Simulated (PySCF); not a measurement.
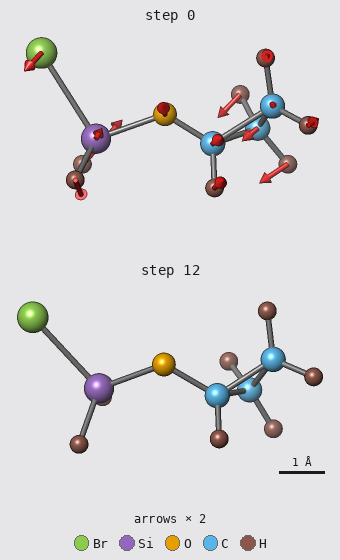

The structure of C3H7BrOSi before (top) and after (bottom) a relaxation, at one scale. The red arrows give the displacements, magnified 2 times.

The picture is a ball-and-stick view, seen at a tilt.

The start comes from GFN2-xTB. Its atoms were then displaced at random by about 0.03 Å.

The calculation used PBE0-D3(BJ)/def2-SVP geometry optimisation, gas phase (PySCF). 

What changed between the two?

Answer. An H atom moves most after the best rigid fit: 0.71 Å. Largest moves by element: H 0.71 Å, Br 0.35 Å, O 0.35 Å, C 0.30 Å, Si 0.17 Å. Some distances before and after: C–O 1.257 → 1.393 Å, C–C 1.598 → 1.488 Å, Br–Si 2.271 → 2.210 Å, C–H 1.127 → 1.093 Å. Bond angles that change, for instance: C–C–H 112.4° → 117.9°, Si–O–C 127.5° → 122.4°, C–C–C 64.3° → 59.3°. Among other motions, torsion angles change about C–O by about 30°. Over 12 geometry steps the energy falls by 72.8 kJ/mol.

Time and hardware: the PBE0-D3(BJ)/def2-SVP geometry optimisation behind this (13 atoms in its input) took 2.3 min of wall time on one thread of Arm Neoverse V1, with a peak memory of 0.53 GiB. The host was shared with other jobs, which can slow a run.
